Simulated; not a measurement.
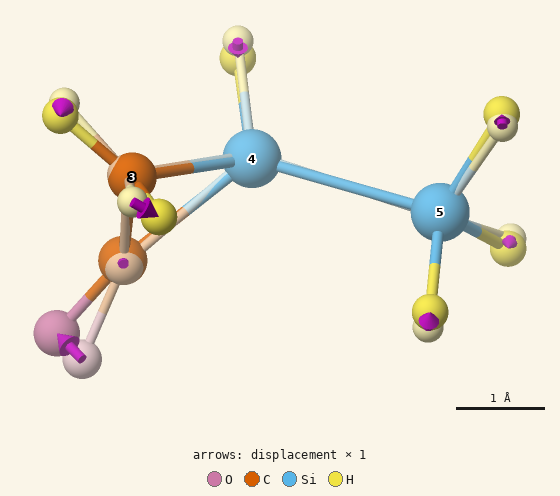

A relaxation of C2H6OSi2. The starting structure is drawn faded, the final one solid; purple arrows show the displacements, at their true length. The two geometries are superimposed by the best rigid fit.

The picture is a ball-and-stick view, seen at a tilt.

The start comes from PBE-D4/def2-SVP.

Theory: RKS PBE0-D4/def2-TZVP. (force threshold 0.005 eV/Å; at most 150 steps)

Question: What happened in the run?

Answer: Over 23 accepted moves (24 points after the start) the energy falls by 1.63 kcal/mol. The largest force component goes from 0.97 to 0.0032 eV/Å. The line search rejected the trial step at point 3 of the run, counted from 0. The atom that moves furthest after the best rigid fit is the O atom (0.49 Å). By element the largest moves are O 0.49 Å, H 0.37 Å, C 0.08 Å, Si 0.08 Å. Some distances before and after: C–Si 1.947 → 1.892 Å, C–Si 1.955 → 1.911 Å, H–Si 1.507 → 1.487 Å, C–H 1.108 → 1.091 Å. Bond angles that change, for instance: Si–C–H 107.0° → 123.4°, Si–C–H 130.5° → 116.0°, C–Si–H 123.0° → 116.8°. Among other motions, torsion angles change about C–C by about 30°.

A run of the PBE0-D4/def2-TZVP relaxation behind this (11 atoms in its input) took 78 s of wall time on 4 threads of Arm Neoverse V2. The command was `dft run in.yaml --threads 4 --pin off --events-out ev --progress --plain --max-ram 10444MiB`. The host was shared with other jobs. The program was a development build.
